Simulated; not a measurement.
A series of calculations on C$_{2}$H$_{8}$InN

**1. Relaxation**

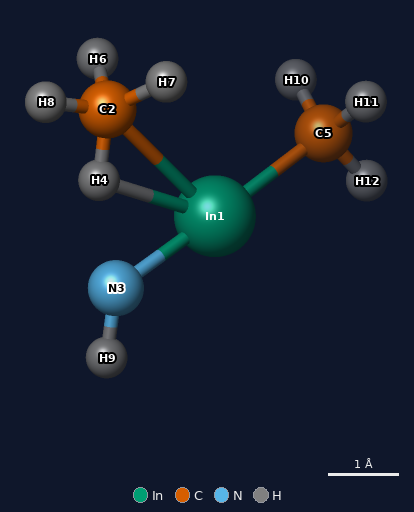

C2H8InN (started from a transition state, displaced along its imaginary mode), before the relaxation. A ball-and-stick model, seen at a tilt.

Theory: RKS PBE0-D4/def2-TZVP.

The input:
```yaml
crystal:
  periodic: [false, false, false]
  atoms:
    - {symbol: In, position_ang: [-0.673137, 0.487097, -0.563542]}
    - {symbol: C, position_ang: [0.531329, -1.563962, 0.549128]}
    - {symbol: N, position_ang: [-1.535289, -1.154052, -1.082317]}
    - {symbol: H, position_ang: [-0.292381, -1.606833, -0.081059]}
    - {symbol: C, position_ang: [0.319778, 2.278708, 0.040280]}
    - {symbol: H, position_ang: [0.458324, -1.119006, 1.567656]}
    - {symbol: H, position_ang: [1.534378, -1.267400, 0.168935]}
    - {symbol: H, position_ang: [0.585456, -2.650380, 0.707649]}
    - {symbol: H, position_ang: [-2.347044, -1.209500, -1.694019]}
    - {symbol: H, position_ang: [0.262472, 2.421547, 1.118152]}
    - {symbol: H, position_ang: [1.361327, 2.283817, -0.276449]}
    - {symbol: H, position_ang: [-0.205314, 3.099863, -0.454413]}
basis:
  gaussian: {orbitals: def2-TZVP}
hamiltonian: {xc: pbe0, dispersion: d4}
relax: {f_tol: 0.005, max_steps: 200}
```

Launched with:
```bash
dft run in.yaml --threads 8 --pin off --events-out ev --progress --plain --max-ram 19148MiB
```

Predict the outcome.

Over 13 accepted moves (14 points after the start) the energy falls by 0.925 eV. Largest force component: 3.9 eV/Å at the start, 0.0024 eV/Å at the end. The line search rejected the trial step at point 7 of the run, counted from 0. The largest move after the best rigid fit is that of H8, 0.82 Å. Largest moves by element: H 0.82 Å, N 0.58 Å, In 0.47 Å, C 0.36 Å. Among the contacts that change: In1–H4 2.182 → 2.913 Å, In1–C2 2.626 → 3.342 Å, C2–H4 1.038 → 1.092 Å, In1–N3 1.925 → 1.895 Å. Among the angles between lasting bonds that change: H4–C2–H8 94.9° → 108.9°, In1–N3–H9 124.4° → 112.0°, H4–C2–H6 121.3° → 110.5°. Cost: 23 s on 8 threads of Arm Neoverse V2 (shared host).

Final geometry:

```xyz
12

In   -1.0232    0.6446   -0.8413
C     0.8080   -1.6446    0.7627
N    -1.9432   -0.9109   -1.4107
H    -0.0481   -1.9186    0.1422
C     0.2411    2.1089    0.0035
H     0.4990   -0.9716    1.5646
H     1.5796   -1.1674    0.1561
H     1.2247   -2.5471    1.2093
H    -2.7204   -0.6881   -2.0354
H     0.1586    2.0849    1.0904
H     1.2741    1.9135   -0.2855
H    -0.0501    3.0962   -0.3559
```

The end point in the same view:

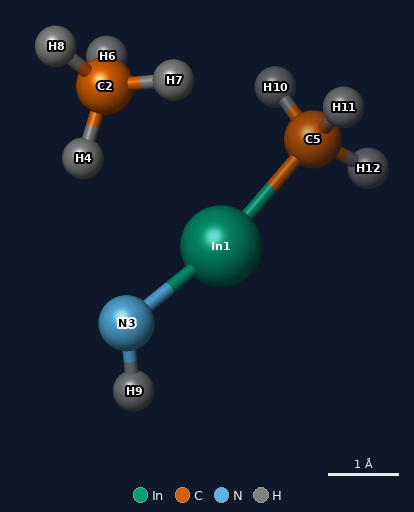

**2. Relaxation**

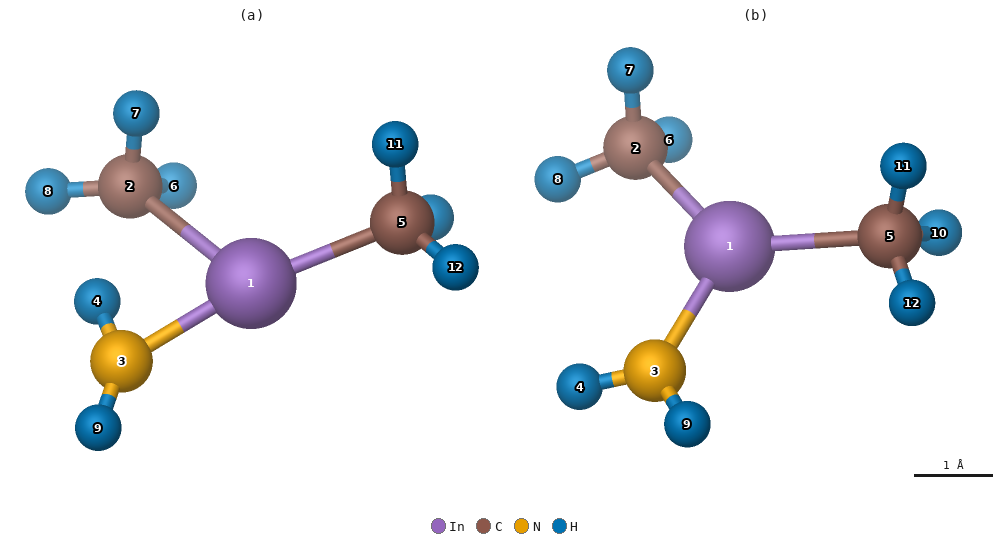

The structure of C$_{2}$H$_{8}$InN (started from a transition state, displaced along its imaginary mode) before (left) and after (right) a relaxation, at one scale.

A ball-and-stick model, seen at a tilt.

All numbers below come from RKS PBE0-D4/def2-TZVP.

The input:
```yaml
crystal:
  periodic: [false, false, false]
  atoms:
    - {symbol: In, position_ang: [-0.487616, 0.402996, -0.413984]}
    - {symbol: C, position_ang: [0.623065, -1.454039, 0.611073]}
    - {symbol: N, position_ang: [-1.473984, -1.170855, -1.036102]}
    - {symbol: H, position_ang: [-0.768954, -1.635962, -0.444418]}
    - {symbol: C, position_ang: [0.306984, 2.304964, 0.028363]}
    - {symbol: H, position_ang: [0.532154, -1.123678, 1.636612]}
    - {symbol: H, position_ang: [1.614280, -1.275755, 0.216011]}
    - {symbol: H, position_ang: [0.523437, -2.551429, 0.654258]}
    - {symbol: H, position_ang: [-2.279724, -1.335585, -1.631725]}
    - {symbol: H, position_ang: [0.260295, 2.422085, 1.112771]}
    - {symbol: H, position_ang: [1.354969, 2.285795, -0.277090]}
    - {symbol: H, position_ang: [-0.205006, 3.131362, -0.455768]}
basis:
  gaussian: {orbitals: def2-TZVP}
hamiltonian: {xc: pbe0, dispersion: d4}
relax: {f_tol: 0.005, max_steps: 200}
```

Run as
```bash
dft run in.yaml --threads 8 --pin off --events-out ev --progress --plain --max-ram 19148MiB
```

Describe what moved and what it gained.

Answer. The energy falls by 53.0 kcal/mol in 12 accepted moves (13 points after the start). Largest force component: 1.9 eV/Å at the start, 0.00047 eV/Å at the end. The line search rejected the trial step at point 9 of the run, counted from 0. The largest move after the best rigid fit is that of H4, 1.31 Å. Largest moves by element: H 1.31 Å, In 0.72 Å, C 0.60 Å, N 0.45 Å. Among the contacts that change: In1–C2 2.394 → 2.149 Å, In1–N3 1.959 → 2.021 Å, In1–C5 2.108 → 2.149 Å, N3–H4 1.031 → 1.007 Å. Bond angles that change, for instance: N3–In1–C5 168.9° → 114.4°, In1–N3–H4 80.6° → 124.6°, C2–In1–N3 75.3° → 114.4°. Cost: 22 s on 8 threads of Arm Neoverse V2, on a shared host.

**3. Reaction**

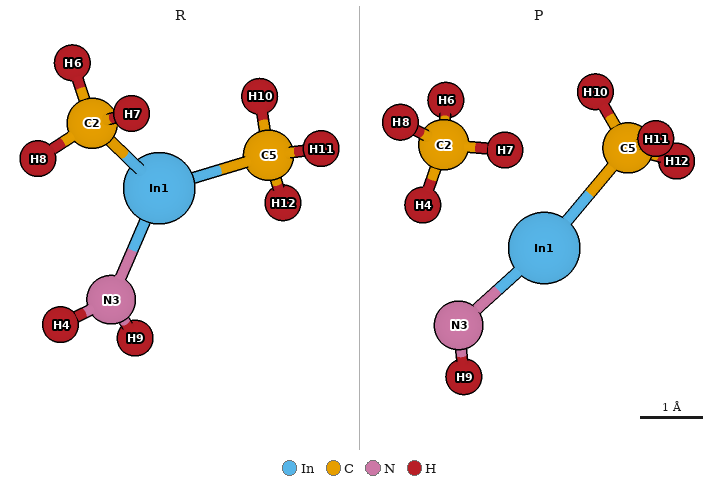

Reactant (R) and product (P) of one elementary step of C2H8InN. Style: ball-and-stick. Shown at a tilt.

Stationary points at PBE0-D4/def2-TZVP, single-point energies with wB97M-V, SPW92 (LDA), B3LYP-D4, PBE0-D4 (def2-TZVPP where no basis is named). The energies are electronic, without zero-point or thermal terms, and both ends are the minima reached downhill from the saddle, with any fragments still in contact. Elements past krypton carry the basis set's effective core potentials.

Predict the saddle point between them and the barrier.

Counted by bonded pieces, R holds C₂H₈InN and P holds CH₄ + CH₄InN. From R over the saddle to P, a bond forms: C2–H4 (3.66 → 1.40 → 1.09 Å). Bonds break: In1–C2 (2.15 → 2.51 → 3.34 Å), N3–H4 (1.01 → 1.34 → 2.65 Å). The saddle has one imaginary mode, 1694i cm⁻¹. With wB97M-V the barrier is 3.16 eV from R and 1.22 eV from P, and P lies 1.94 eV above R.

```csv
level,barrier from R (eV),barrier from P (eV),P less R (eV)
wB97M-V,3.16,1.22,1.94
SPW92 (LDA),2.51,0.76,1.75
B3LYP-D4,2.98,1.36,1.62
PBE0-D4,2.97,1.15,1.81
```

The saddle point in the same view, with dashed sticks for the bonds that form or break:

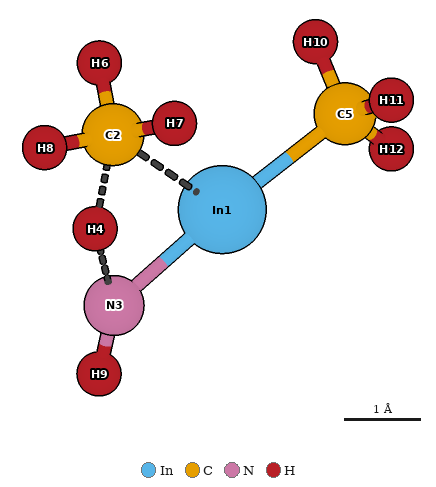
